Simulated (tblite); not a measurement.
# GFN2-xTB run of CH7B3S (SMILES BSC(B)B)

What is the energy change on altering one bond length of CH7B3S at GFN2-xTB? 

Program for the calculation: tblite 0.8.0.

17 further runs of the same task are left out: 17 set aside as unsound or not needed.

## Step 1: The system as given

The species is CH7B3S (12 atoms), meant as a singlet with charge 0. SMILES: `BSC(B)B`. The shape is that of a GFN2-xTB optimisation. This is one conformer, not always the lowest.

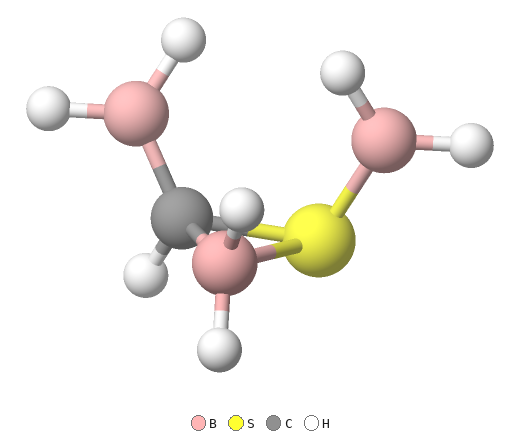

Viewed from a chosen angle; boron pink, sulfur yellow, carbon grey, hydrogen white.

## Step 2: Energy and gradient at GFN2-xTB

The input, input.xyz:

```xyz
12

B      0.187890     1.813450     0.774420
S     -1.121350     0.629030     0.759220
C     -0.455690    -0.960930     0.047780
B     -0.776900     0.018590    -1.166990
B      0.960600    -1.449740     0.335930
H      1.266020     1.543940     0.430900
H     -0.095150     2.872520     1.174100
H     -1.251400    -1.685600     0.198090
H     -1.814080    -0.065960    -1.707500
H      0.094190     0.611300    -1.684400
H      1.787650    -0.779780     0.819060
H      1.218240    -2.546820     0.019380
```

The input, run.py:

```python
# GFN2-xTB energy and gradient with ASE
import json
import numpy as np
from ase.io import read
from tblite.ase import TBLite
from ase.units import Hartree
from ase.units import Debye

mol = read("input.xyz")
start = mol.get_positions()

mol.calc = TBLite(method="GFN2-xTB", accuracy=0.1, spin_polarization=1.0, verbosity=0)
print(f"Energy: {mol.get_potential_energy() / Hartree:.6f} Eh")
print(f"Dipole: {np.linalg.norm(mol.get_dipole_moment()) / Debye:.4f} D")
print("Charges:", np.round(mol.get_charges(), 4))
print("Forces (eV/angstrom):")
for a, F in zip(mol, mol.get_forces()):
    print(f"{a.symbol:<2} {F[0]:11.6f} {F[1]:11.6f} {F[2]:11.6f}")
json.dump(dict(energy=mol.get_potential_energy(), forces=mol.get_forces().tolist(), dipole=mol.get_dipole_moment().tolist(), charges=mol.get_charges().tolist(),
               symbols=mol.get_chemical_symbols(), start=start.tolist(), final=mol.positions.tolist()), open("results.json", "w"))
```

Command:

```
$ python run.py
```

The log of the run:

```text
Energy: -12.654211 Eh
Dipole: 0.7825 D
Charges: [ 0.2575 -0.0727 -0.1299  0.2272  0.2271 -0.0738 -0.0788  0.0513 -0.1016
 -0.1211 -0.0939 -0.0913]
Forces (eV/angstrom):
B     0.004921    0.000146   -0.000300
S     0.004647   -0.008740    0.002244
C    -0.005883    0.001002    0.003745
B     0.002216    0.005555   -0.006981
B    -0.000610   -0.004570    0.002940
H    -0.004925    0.000316   -0.000178
H     0.000221    0.004925    0.001106
H    -0.000689   -0.001538   -0.000721
H     0.000321   -0.001223   -0.001097
H    -0.001268   -0.001415   -0.000153
H     0.002105    0.002662   -0.000387
H    -0.001058    0.002880   -0.000217
```

It took 1.1 s on 1 thread of Intel Xeon at 2.70GHz, shared host.

## Step 3: The distorted shape, same level

The input, job.py:

```python
import json
import numpy as np
from tblite.interface import Calculator

symbols = ["B", "S", "C", "B", "B", "H", "H", "H", "H", "H", "H", "H"]
numbers = np.array([5, 16, 6, 5, 5, 1, 1, 1, 1, 1, 1, 1])
positions = np.array([  # bohr
    [-0.961770, 2.530922, 2.245613],
    [-3.435875, 0.292692, 2.216889],
    [-2.177960, -2.711897, 0.872462],
    [-2.784959, -0.860872, -1.423121],
    [0.498440, -3.635614, 1.416987],
    [1.075600, 2.021621, 1.596454],
    [-1.496639, 4.532274, 3.000898],
    [-3.681634, -4.081325, 1.156507],
    [-4.744945, -1.020649, -2.444536],
    [0.177993, 1.155190, -3.183055],
    [2.061338, -2.369573, 2.329970],
    [0.985309, -5.708795, 0.818794],
])

tb = Calculator("GFN2-xTB", numbers, positions, charge=0, uhf=0)
tb.set("verbosity", 0)
tb.set("accuracy", 0.1)
tb.add("spin-polarization", 1.0)
wfn = tb.singlepoint()

print(f"total energy: {wfn.get('energy'):.8f} Eh")
eps = np.atleast_2d(wfn.get("orbital-energies")) * 27.211386
occ = np.atleast_2d(wfn.get("orbital-occupations"))
filled = occ.sum(axis=0) if eps.shape[0] == 1 else occ[0]
homo = np.nonzero(filled > 0.5)[0].max()
print("  MO   occupation   energy/eV")
for i in range(max(0, homo - 4), min(eps.shape[1], homo + 5)):
    print(f"{i + 1:4d} {filled[i]:10.4f} {eps[0, i]:12.4f}")
mu = wfn.get("dipole") * 2.541746
print(f"|mu|: {np.linalg.norm(mu):.4f} D, components " + " ".join(f"{c:.4f}" for c in mu))
q = wfn.get("charges")
g = wfn.get("gradient")
print("atom     charge      dE/dx        dE/dy        dE/dz   (Eh/bohr)")
for i, s in enumerate(symbols):
    print(f"{s:<2}{i + 1:<3} {q[i]:9.4f} {g[i, 0]:12.7f} {g[i, 1]:12.7f} {g[i, 2]:12.7f}")
print(f"gradient norm {np.linalg.norm(g):.6f} Eh/bohr")
out = {k: np.asarray(wfn.get(k)).tolist() for k in ("energy", "gradient", "charges", "dipole", "orbital-energies", "orbital-occupations")}
out.update(symbols=symbols, positions=(positions * 0.529177210903).tolist())
json.dump(out, open("results.json", "w"))
```

Command:

```
$ python job.py
```

The log of the run:

```text
total energy: -12.55636166 Eh
  MO   occupation   energy/eV
   9     1.0000     -12.1405
  10     1.0000     -11.7554
  11     1.0000     -11.6075
  12     1.0000     -11.2609
  13     1.0000     -10.2511
  14     0.0000      -7.5583
  15     0.0000      -7.1239
  16     0.0000      -6.6053
  17     0.0000      -5.5363
|mu|: 2.3078 D, components -0.9224 -0.6188 2.0229
atom     charge      dE/dx        dE/dy        dE/dz   (Eh/bohr)
B 1      0.2612   -0.0042197   -0.0021200    0.0030621
S 2     -0.0540    0.0012224    0.0004479    0.0051371
C 3     -0.1269   -0.0027699   -0.0064314    0.0071378
B 4      0.2552   -0.0284243   -0.0172910    0.0061897
B 5      0.2317   -0.0042381    0.0007581    0.0005624
H 6     -0.0603    0.0008137    0.0004713   -0.0018289
H 7     -0.0715    0.0003826   -0.0000110    0.0000827
H 8      0.0653    0.0004153    0.0005154    0.0018487
H 9     -0.0680   -0.0081006   -0.0056388    0.0046076
H 10    -0.2706    0.0438430    0.0291908   -0.0261735
H 11    -0.0820    0.0007969    0.0004304   -0.0003186
H 12    -0.0800    0.0002787   -0.0003218   -0.0003071
gradient norm 0.070080 Eh/bohr
```

Run time: 0.16 s. Hardware: 1 thread of Intel Xeon at 2.70GHz, shared host.

## Step 4: What came out

Level: GFN2-xTB.

| quantity | value |
| --- | --- |
| first shape: total energy | -12.65421 Eh |
| first shape: dipole moment | 0.78 D |
| first shape: largest force on an atom | 0.010 eV/Å |
| distorted shape: total energy | -12.55636 Eh |
| distorted shape: dipole moment | 2.31 D |
| distorted shape: HOMO energy | -10.25 eV |
| distorted shape: LUMO energy | -7.56 eV |
| distorted shape: HOMO–LUMO gap | 2.69 eV |
| distorted shape: largest force on an atom | 3.024 eV/Å |
| energy change with the B4–H10 bond stretched from 1.174 to 2.113 Å | 2.663 eV |

**Reading.** With the B4–H10 bond stretched from 1.174 to 2.113 Å the energy rises by 2.66 eV (61 kcal/mol). Mulliken charges (first shape) run from -0.13 on C3 to +0.26 on B1.
